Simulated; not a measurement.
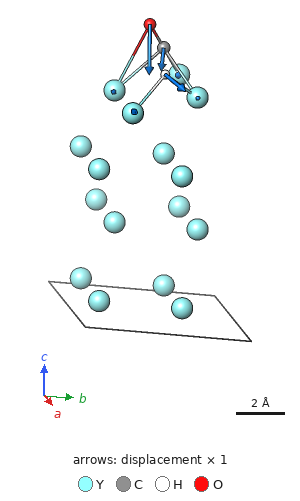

A constrained relaxation of a slab of composition Y16HCO. The starting structure is drawn; blue arrows show the displacements, at their true length.

Style: ball-and-stick. Shown: the cell of the calculation, outlined in the plane, without the vacuum (origin shifted), slightly off an axis.

It is HCO on Y(0001), set down by a guess. The run was meant to prepare an end point of a later path (dissociation) calculation, from a guessed geometry; whether the relaxed structure still is that end point isn't judged here. 4 atoms are held fixed.

Computed with an electronic-structure code, DFT PBE, scalar-relativistic, plane waves, PAW. (plane-wave cutoff 420 eV; k-point mesh 3 × 3 × 1; occupations gaussian; smearing width 0.05 eV; no spin polarisation; atoms relaxed in a fixed cell; force threshold 0.03 eV/Å; at most 60 steps)

### What happened in the run?

The largest move is that of the O atom, 2.22 Å at 30° to the normal (−c side). By element the largest moves are O 2.22 Å, H 1.37 Å, C 1.02 Å, Y 0.36 Å. The cell stays as it was. Some distances before and after: O–Y 4.614 → 2.351 Å, O–Y 3.665 → 2.303 Å, H–Y 3.433 → 2.202 Å, O–Y 3.240 → 2.285 Å. New near contacts form, among them: H–Y (3.43 → 2.20 Å), O–Y (3.66 → 2.30 Å), O–Y (4.61 → 2.35 Å). Among the angles between lasting bonds that change: Y–C–O 123.3° → 72.6°, C–Y–H 67.9° → 105.6°, Y–C–Y 84.0° → 116.2°. After 18 accepted moves (21 points after the start) the energy has fallen by 3.028 eV per cell of the calculation. Largest force component left free by the constraints: 6.4 eV/Å at the start, 0.021 eV/Å at the end. The line search rejected the trial steps at points 16, 18 of the run, counted from 0. 1 step only repeated the SCF at the same geometry.

Limits of the set-up: the cell has an odd number of electrons but was run without spin polarisation; the periodic images lie only 7.3 Å apart, so the values are limited by the cell's size.

Cost: the PBE relaxation behind this (19 atoms in its input) took 3.9 min on 4 threads of Intel Xeon Platinum 8259CL (Skylake/Cascade Lake), with a peak memory of 2.5 GiB. Command: `dft run input.yaml --threads 4 --pin off --max-ram 10240MiB --backend cpu --events-out ev --progress --plain --runs-dir out`. The host was shared, so the time is rough. The program was a development build.
